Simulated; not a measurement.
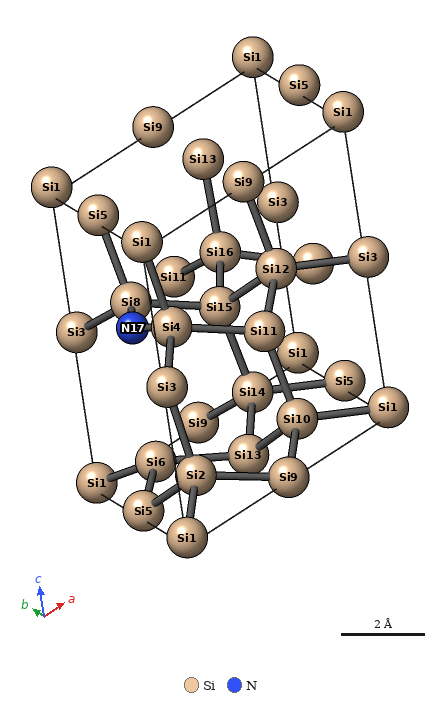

Fig. 1: The structure as given in the input (ball-and-stick view of the cell of the calculation, seen slightly off an axis; atoms are numbered from 1 in the order of the input). Near neighbours in the crystal (not all of them lie inside the picture): Si has 4 Si at 2.28 to 2.52 Å; Si has 1 N at 1.81 Å and 4 Si at 2.32 to 2.52 Å; Si has 1 N at 1.72 to 1.77 Å and 3 Si at 2.28 to 2.50 Å; N has 3 Si at 1.72 to 1.81 Å.

**Molecular dynamics, with input and output: Si$_{16}$N (part 1 of 3)**

Si$_{16}$N (defect cell, 17 atoms in the cell), computed with DFT LDA, scalar-relativistic, plane waves, PAW, PAW set soft_1, spin-polarised.

It belongs to a series of runs on one base structure; here: dynamics from the start. Figures and captions count atoms from 1; the log counts them from 0 in places.

The input:
```yaml
accuracy: low
crystal:
  lattice:
    - [0.0, 5.43, 5.43]
    - [5.43, 0.0, 5.43]
    - [5.43, 5.43, 0.0]
  atoms:
    - { symbol: Si, position: [0.00347974, -0.00420415, 0.02960307] }
    - { symbol: Si, position: [0.12907841, 0.11157204, 0.1637412] }
    - { symbol: Si, position: [0.00986622, -0.02272288, 0.5392788] }
    - { symbol: Si, position: [0.13095585, 0.13715357, 0.65979396] }
    - { symbol: Si, position: [0.00582362, 0.48525678, 0.02848665] }
    - { symbol: Si, position: [0.14990651, 0.6317122, 0.10451194] }
    - { symbol: Si, position: [-0.05111185, 0.49855426, 0.44712915] }
    - { symbol: Si, position: [0.12789299, 0.57886185, 0.66231465] }
    - { symbol: Si, position: [0.50338984, -0.00674568, 0.01394546] }
    - { symbol: Si, position: [0.63083251, 0.1220918, 0.13193974] }
    - { symbol: Si, position: [0.50078505, 0.01012628, 0.50566093] }
    - { symbol: Si, position: [0.63667429, 0.11567334, 0.63848108] }
    - { symbol: Si, position: [0.52294092, 0.49517807, -0.01117281] }
    - { symbol: Si, position: [0.63169836, 0.61972945, 0.12957998] }
    - { symbol: Si, position: [0.4919971, 0.48810215, 0.50390431] }
    - { symbol: Si, position: [0.59078178, 0.64227036, 0.6173277] }
    - { symbol: "N", position: [0.05419626, 0.40874095, 0.64000638] }
magnetization:
  spin_polarized: true
basis:
  ecutwfc: 420.0
kpoints:
  mp_grid: { grid: [2, 2, 2] }
hamiltonian:
  xc: lda
  pseudopotentials: { kind: paw, paw: { folder: soft_1 } }
scf:
  occupations: { method: fermi_dirac, width: 0.05 }
  lower_state_search: "off"
md:
  timestep: 1.5
  n_steps: 160
  ensemble: nvt_langevin
  temperature: 1500.0
  initial_velocities: maxwell_boltzmann
  seed: 864890
  friction: 0.05
```

Hardware: 1 thread of Arm Neoverse V1, 24 GiB of memory available, shared host.

Launched with:
```bash
dft run input.yaml --threads 1 --pin off --max-ram 3072MiB --backend cpu --events-out ev --progress --plain --runs-dir out
```

Output:
```
Warning: md: disabling space-group detection — thermal motion breaks the input geometry's symmetry, so no spatial operation reduces the k-mesh or symmetrises the density; time reversal is kept, so that k and −k are solved as one point where they differ and the mesh holds both, and exact exchange and, on two spinor components, a DFT+U term hold to it where the run has them: on two components no moment then forms, and a state that bears one, which a typed moment (crystal.atoms[].spin; refused beside efield: under a hybrid functional) reaches, can lie lower, under hf by electronvolts; crystal.symmetry.detect: false (a key that needs symmetry detection or time reversal refuses this as the deck is read) with time_reversal: false beside it drops time reversal too
Warning: [file] the record states the generating functional pbe (its physics header spells it `PBE`), which answers neither for hamiltonian.xc's functional nor for the lda family's — results may be inconsistent (PPs are generated against a specific XC)
Warning: [file] the record states the generating functional pbe (its physics header spells it `PBE`), which answers neither for hamiltonian.xc's functional nor for the lda family's — results may be inconsistent (PPs are generated against a specific XC)
Engine: dft, aarch64-unknown-linux-gnu
Pseudopotentials: kind: paw
Pseudopotential: Si, paw, valence charge 4, recommended cutoff 420 eV (normal), [file]
Pseudopotential: N, paw, valence charge 5, recommended cutoff 420 eV (normal), [file]
Functional definition: SPW92
  exchange = slater_x
  correlation = pw_c
Crystal: 17 atoms, lattice volume = 320.206 Å³
Basis set: ecut = 420 eV, 6231 PW (Γ)
Bands: 52, of which v1, the nominal top of the filled ones, is band 35 counted from 1 (34 counted from 0)
Symmetry: 1 space group operations
k-points: 8
Non-local potential: Si, projectors of the file, l = 0: 2, l = 1: 2, l = 2: 1
Non-local potential: N, projectors of the file, l = 0: 2, l = 1: 2, l = 2: 1
PAW form: soft (Blöchl's): semilocal exchange-correlation on the pseudo side does not see the compensation charge
PAW frozen core: Si, regenerated for the run's functional, and the local potential with it (the file was generated under x = pbe(κ = 0.804, μ = 0.2195149727645171), c = pbe(β = 0.06672455060314922))
PAW frozen core: N, regenerated for the run's functional, and the local potential with it (the file was generated under x = pbe(κ = 0.804, μ = 0.2195149727645171), c = pbe(β = 0.06672455060314922))
PAW one-centre angular grid: Si, 110 points (default); XC on 64 Gauss nodes
PAW one-centre angular grid: N, 110 points (default); XC on 64 Gauss nodes
Initial density: superposition of atomic densities (chi_scale 0.1, normalization cell, long waves kept (reshape's long-wave potential 0.29 eV rms))
Initial wavefunctions: pseudopotential atomic-orbital guess
Functional: x = slater, c = lda
SCF iter   1: F=—  HF=-10113.011525 eV  |F-HF|=—  |Δ(HF+E_count)|=         —  Δρ=2.51e-2 (↑2.51e-2 ↓2.51e-2)  dr2=9.76e0  dr2_m=0.00e0  M=0.000 μB ∫|m|=0.000 μB  β_m=0.30  ethr=3.10e-3  ⟨swp⟩=9.9  Hψ=2539  notcnv=0  defer=15
preconditioner: auto → Kerker (q_TF=auto, 2.112 Å⁻¹)  [metal: Δε(μ)=0.126 eV  Ē_g=8.397 eV  σ=0.050 eV  W_gap=0.43  n_scr=58 (ndim 8)  ℏωp=17.2 eV  f_vac=0.000  D(μ)=3.83/eV (n_scr^D=14)]
spin=Collinear: Kerker preconditioning applied to the charge; magnetization (m = ρ↑ − ρ↓) channel mixes plain (no charge-response kernel on spin).
SCF iter   2: F=—  HF=-10111.776146 eV  |F-HF|=—  |Δ(HF+E_count)|=    1.24e0  Δρ=1.90e-2 (↑1.90e-2 ↓1.90e-2)  dr2=5.93e0  dr2_m=0.00e0  M=0.000 μB ∫|m|=0.000 μB  β_m=0.65  ethr=3.10e-3  ⟨swp⟩=1.2  Hψ=482  notcnv=0  defer=28
SCF iter   3: F=—  HF=-10101.482820 eV  |F-HF|=—  |Δ(HF+E_count)|=    1.03e1  Δρ=1.86e-2 (↑1.65e-2 ↓1.86e-2)  dr2=1.04e0  dr2_m=7.85e-1  M=8.816 μB ∫|m|=8.816 μB  ethr=3.10e-3  ⟨swp⟩=3.8  Hψ=780  notcnv=0  defer=28
Mixer restart at iter 3: flushing history
SCF iter   4: F=—  HF=-10108.899512 eV  |F-HF|=—  |Δ(HF+E_count)|=         —  Δρ=1.54e-2 (↑1.37e-2 ↓1.54e-2)  dr2=1.88e-1  dr2_m=5.84e-1  M=0.921 μB ∫|m|=0.939 μB  β_m=0.65  ethr=1.50e-3  ⟨swp⟩=4.8  Hψ=1380  notcnv=0  defer=91
SCF iter   5: F=—  HF=-10109.724378 eV  |F-HF|=—  |Δ(HF+E_count)|=   8.25e-1  Δρ=6.33e-3 (↑6.33e-3 ↓5.99e-3)  dr2=8.63e-2  dr2_m=1.01e-1  M=0.533 μB ∫|m|=0.551 μB  β_m=0.82  ethr=2.72e-4  ⟨swp⟩=2.8  Hψ=1665  notcnv=0  defer=106
SCF iter   6: F=—  HF=-10109.902469 eV  |F-HF|=—  |Δ(HF+E_count)|=   1.78e-1  Δρ=3.74e-3 (↑2.26e-3 ↓3.74e-3)  dr2=9.38e-2  dr2_m=6.22e-3  M=0.202 μB ∫|m|=0.223 μB  β_m=0.73  ethr=1.25e-4  ⟨swp⟩=2.9  Hψ=1537  notcnv=0  defer=106
SCF iter   7: F=—  HF=-10109.891050 eV  |F-HF|=—  |Δ(HF+E_count)|=   1.14e-2  Δρ=7.63e-4 (↑7.63e-4 ↓7.27e-4)  dr2=3.87e-3  dr2_m=1.30e-3  M=0.102 μB ∫|m|=0.122 μB  β_m=0.86  ethr=1.25e-4  ⟨swp⟩=2.6  Hψ=1541  notcnv=0  defer=109
Mixer restart at iter 7: flushing history
SCF iter   8: F=—  HF=-10109.893550 eV  |F-HF|=—  |Δ(HF+E_count)|=         —  Δρ=1.07e-4 (↑1.07e-4 ↓1.07e-4)  dr2=4.17e-4  dr2_m=0.00e0  M=0.000 μB ∫|m|=0.000 μB  β_m=0.86  ethr=5.61e-6  ⟨swp⟩=4.6  Hψ=966  notcnv=0  defer=38
SCF iter   9: F=—  HF=-10109.893500 eV  |F-HF|=—  |Δ(HF+E_count)|=   4.98e-5  Δρ=8.79e-5 (↑8.79e-5 ↓8.79e-5)  dr2=1.42e-4  dr2_m=0.00e0  M=0.000 μB ∫|m|=0.000 μB  β_m=0.87  ethr=6.05e-7  ⟨swp⟩=2.0  Hψ=745  notcnv=0  defer=38
SCF iter  10: F=—  HF=-10109.893482 eV  |F-HF|=—  |Δ(HF+E_count)|=   1.83e-5  Δρ=6.77e-5 (↑6.77e-5 ↓6.77e-5)  dr2=1.06e-4  dr2_m=0.00e0  M=0.000 μB ∫|m|=0.000 μB  β_m=0.77  ethr=2.06e-7  ⟨swp⟩=2.0  Hψ=627  notcnv=0  defer=38
SCF iter  11: F=—  HF=-10109.893465 eV  |F-HF|=—  |Δ(HF+E_count)|=   1.71e-5  Δρ=8.03e-6 (↑8.03e-6 ↓8.03e-6)  dr2=2.35e-6  dr2_m=0.00e0  M=0.000 μB ∫|m|=0.000 μB  β_m=0.87  ethr=1.54e-7  ⟨swp⟩=2.0  Hψ=616  notcnv=0  defer=38
SCF iter  12: F=—  HF=-10109.893430 eV  |F-HF|=—  |Δ(HF+E_count)|=   3.43e-5  Δρ=1.76e-6 (↑1.76e-6 ↓1.76e-6)  dr2=9.62e-8  dr2_m=0.00e0  M=0.000 μB ∫|m|=0.000 μB  β_m=0.93  ethr=1.45e-10  ⟨swp⟩=3.9  Hψ=1703  notcnv=0
SCF iter  13: F=-10109.893430 eV  HF=-10109.893430 eV  |F-HF|=3.79e-9  |Δ(HF+E_count)|=   1.15e-8  Δρ=4.90e-7 (↑4.90e-7 ↓4.90e-7)  dr2=8.24e-9  dr2_m=0.00e0  M=0.000 μB ∫|m|=0.000 μB  ethr=1.39e-10  ⟨swp⟩=2.0  Hψ=1315  notcnv=0
SCF 1 converged in 13 iterations: F = -10109.893430 eV  dr2 = 8.24e-9
  greatest PAW one-centre occupation: 0.797 electrons in one spin orbital (limit 2), on the N atom at site 16 (counted from 0), in its partial waves of l = 0
md step     0: t =     0.00 fs  T =  1411.8 K  F+E_penalty+E_count = -10109.89343026 eV  E_kin = 3.102240 eV  (13 SCF iters)
Initial density: handed on by an earlier stage of this run
Initial wavefunctions: those handed on with the density
iter 1 solved again at ethr=1.44e-5 eV; its pass at ethr=3.10e-3 eV (dr2=9.97e-3 eV) is discarded
SCF iter   1: F=—  HF=-10109.867924 eV  |F-HF|=—  |Δ(HF+E_count)|=         —  Δρ=8.68e-4 (↑8.68e-4 ↓8.68e-4)  dr2=1.24e-2  dr2_m=0.00e0  M=0.000 μB ∫|m|=0.000 μB  β_m=0.30  ethr=1.44e-5  ⟨swp⟩=5.5  Hψ=2204  notcnv=0  defer=3
preconditioner: auto → Kerker (q_TF=auto, 2.112 Å⁻¹)  [metal: Δε(μ)=0.038 eV  Ē_g=8.259 eV  σ=0.050 eV  W_gap=0.19  n_scr=58 (ndim 8)  ℏωp=17.2 eV  f_vac=0.000  D(μ)=4.14/eV (n_scr^D=14)]
spin=Collinear: Kerker preconditioning applied to the charge; magnetization (m = ρ↑ − ρ↓) channel mixes plain (no charge-response kernel on spin).
SCF iter   2: F=—  HF=-10109.866270 eV  |F-HF|=—  |Δ(HF+E_count)|=   1.65e-3  Δρ=6.00e-4 (↑6.00e-4 ↓6.00e-4)  dr2=6.07e-3  dr2_m=0.00e0  M=0.000 μB ∫|m|=0.000 μB  β_m=0.60  ethr=1.44e-5  ⟨swp⟩=1.0  Hψ=416  notcnv=0
SCF iter   3: F=—  HF=-10109.864826 eV  |F-HF|=—  |Δ(HF+E_count)|=   1.44e-3  Δρ=1.83e-4 (↑1.83e-4 ↓1.83e-4)  dr2=5.03e-4  dr2_m=0.00e0  M=0.000 μB ∫|m|=0.000 μB  β_m=0.55  ethr=8.79e-6  ⟨swp⟩=2.9  Hψ=632  notcnv=0
SCF iter   4: F=—  HF=-10109.864722 eV  |F-HF|=—  |Δ(HF+E_count)|=   1.03e-4  Δρ=4.11e-5 (↑4.11e-5 ↓4.11e-5)  dr2=5.79e-5  dr2_m=0.00e0  M=0.000 μB ∫|m|=0.000 μB  β_m=0.78  ethr=7.29e-7  ⟨swp⟩=2.0  Hψ=681  notcnv=0
SCF iter   5: F=—  HF=-10109.864681 eV  |F-HF|=—  |Δ(HF+E_count)|=   4.17e-5  Δρ=1.02e-5 (↑1.02e-5 ↓1.02e-5)  dr2=6.49e-6  dr2_m=0.00e0  M=0.000 μB ∫|m|=0.000 μB  β_m=0.86  ethr=8.39e-8  ⟨swp⟩=2.1  Hψ=566  notcnv=0
SCF iter   6: F=—  HF=-10109.864679 eV  |F-HF|=—  |Δ(HF+E_count)|=   1.52e-6  Δρ=3.91e-6 (↑3.91e-6 ↓3.91e-6)  dr2=4.88e-7  dr2_m=0.00e0  M=0.000 μB ∫|m|=0.000 μB  β_m=0.93  ethr=9.40e-9  ⟨swp⟩=2.6  Hψ=613  notcnv=0
SCF iter   7: F=-10109.864679 eV  HF=-10109.864679 eV  |F-HF|=5.78e-9  |Δ(HF+E_count)|=   9.40e-8  Δρ=7.57e-7 (↑7.57e-7 ↓7.57e-7)  dr2=1.54e-8  dr2_m=0.00e0  M=0.000 μB ∫|m|=0.000 μB  ethr=1.45e-10  ⟨swp⟩=4.5  Hψ=1284  notcnv=0
SCF 2 converged in 7 iterations: F = -10109.864679 eV  dr2 = 1.54e-8
  greatest PAW one-centre occupation: 0.796 electrons in one spin orbital (limit 2), on the N atom at site 16 (counted from 0), in its partial waves of l = 0
[...]
md step     1: t =     1.50 fs  T =  1065.9 K  F+E_penalty+E_count = -10109.86467914 eV  E_kin = 2.342260 eV  (7 SCF iters)
[... from here on the SCF iterations and repeated set-up lines of each step are left out, up to the last step ...]
md step     2: t =     3.00 fs  T =  1046.6 K  F+E_penalty+E_count = -10109.79451642 eV  E_kin = 2.299921 eV  (7 SCF iters)
md step     3: t =     4.50 fs  T =  1033.3 K  F+E_penalty+E_count = -10109.68438400 eV  E_kin = 2.270637 eV  (7 SCF iters)
md step     4: t =     6.00 fs  T =  1054.0 K  F+E_penalty+E_count = -10109.53795084 eV  E_kin = 2.315999 eV  (7 SCF iters)
md step     5: t =     7.50 fs  T =  1010.1 K  F+E_penalty+E_count = -10109.35790170 eV  E_kin = 2.219674 eV  (7 SCF iters)
md step     6: t =     9.00 fs  T =  1106.0 K  F+E_penalty+E_count = -10109.15181223 eV  E_kin = 2.430280 eV  (7 SCF iters)
md step     7: t =    10.50 fs  T =  1113.0 K  F+E_penalty+E_count = -10108.92139334 eV  E_kin = 2.445717 eV  (7 SCF iters)
md step     8: t =    12.00 fs  T =  1144.3 K  F+E_penalty+E_count = -10108.67808048 eV  E_kin = 2.514496 eV  (7 SCF iters)
md step     9: t =    13.50 fs  T =   920.7 K  F+E_penalty+E_count = -10108.44904912 eV  E_kin = 2.023135 eV  (7 SCF iters)
md step    10: t =    15.00 fs  T =  1014.0 K  F+E_penalty+E_count = -10108.26256731 eV  E_kin = 2.228205 eV  (6 SCF iters)
md step    11: t =    16.50 fs  T =   997.2 K  F+E_penalty+E_count = -10108.15404892 eV  E_kin = 2.191275 eV  (7 SCF iters)
md step    12: t =    18.00 fs  T =  1042.1 K  F+E_penalty+E_count = -10108.11180833 eV  E_kin = 2.289858 eV  (7 SCF iters)
md step    13: t =    19.50 fs  T =  1067.0 K  F+E_penalty+E_count = -10108.10256389 eV  E_kin = 2.344678 eV  (7 SCF iters)
md step    14: t =    21.00 fs  T =  1293.5 K  F+E_penalty+E_count = -10108.12488797 eV  E_kin = 2.842445 eV  (7 SCF iters)
md step    15: t =    22.50 fs  T =  1284.6 K  F+E_penalty+E_count = -10108.11943347 eV  E_kin = 2.822761 eV  (7 SCF iters)
md step    16: t =    24.00 fs  T =  1013.5 K  F+E_penalty+E_count = -10108.07739797 eV  E_kin = 2.226978 eV  (7 SCF iters)
md step    17: t =    25.50 fs  T =  1087.9 K  F+E_penalty+E_count = -10108.04930533 eV  E_kin = 2.390488 eV  (7 SCF iters)
md step    18: t =    27.00 fs  T =  1179.6 K  F+E_penalty+E_count = -10108.02551494 eV  E_kin = 2.592066 eV  (7 SCF iters)
md step    19: t =    28.50 fs  T =  1101.9 K  F+E_penalty+E_count = -10107.99561344 eV  E_kin = 2.421279 eV  (7 SCF iters)
md step    20: t =    30.00 fs  T =  1165.2 K  F+E_penalty+E_count = -10107.97380271 eV  E_kin = 2.560345 eV  (7 SCF iters)
md step    21: t =    31.50 fs  T =   968.4 K  F+E_penalty+E_count = -10107.94989446 eV  E_kin = 2.128000 eV  (7 SCF iters)
md step    22: t =    33.00 fs  T =   945.5 K  F+E_penalty+E_count = -10107.92277542 eV  E_kin = 2.077645 eV  (7 SCF iters)
```

Cost: the LDA dynamics run behind this (17 atoms in its input) needed 18 min of wall time on one thread of Arm Neoverse V1. The machine was shared, so the time is rough. The program was a development build.
